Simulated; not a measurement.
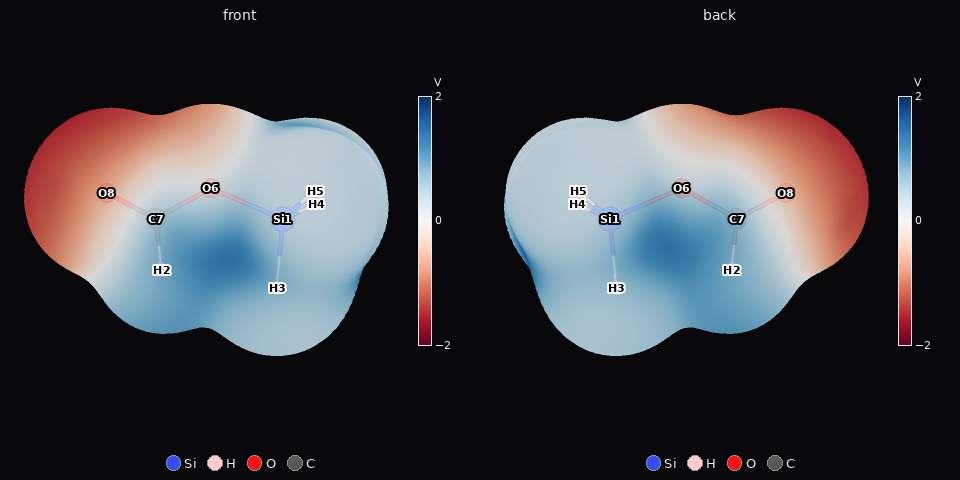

Figure. CH₄O₂Si. The electrostatic potential painted on the density surface at 0.001 e/bohr³, seen from the front and from behind; the colour scale runs from red (negative) to blue (positive).

The product side of a reaction path; geometry: PBE0-D4/def2-TZVP.

Level of theory: RKS PBE0-D4/def2-TZVPP.

The calculation's input:

```
crystal:
  periodic: [false, false, false]
  atoms:
    - {symbol: Si, position_ang: [-0.881394, -0.666875, -0.366791]}
    - {symbol: H, position_ang: [1.483063, 0.843072, -0.440531]}
    - {symbol: H, position_ang: [-0.174301, -0.554869, -1.668771]}
    - {symbol: H, position_ang: [-2.236168, -0.079755, -0.454807]}
    - {symbol: H, position_ang: [-0.945123, -2.077390, 0.073984]}
    - {symbol: O, position_ang: [-0.023537, 0.191531, 0.781686]}
    - {symbol: C, position_ang: [1.113534, 0.878873, 0.600819]}
    - {symbol: O, position_ang: [1.663927, 1.465412, 1.474511]}
basis:
  gaussian: {orbitals: def2-TZVPP}
hamiltonian: {xc: pbe0, dispersion: d4}
output: {orbitals: {seedname: orbitals}}
```

Run with:

```sh
dft run in.yaml --threads 2 --pin off --events-out ev --progress --plain --max-ram 4352MiB
```

Question: Which sites attract a positive test charge, and which a negative one?

Answer: A positive charge is drawn to the negative regions and a negative charge to the positive ones. The most negative region (about −1.5 V) lies over O8, the most positive (about +1.6 V) over Si1. O8 is a likely acceptor of a hydrogen bond.

Cost: the PBE0-D4/def2-TZVPP run behind this (8 atoms in its input) took 2.5 s of wall time on 2 threads of Arm Neoverse V1. The host was shared, and the program was a development build.
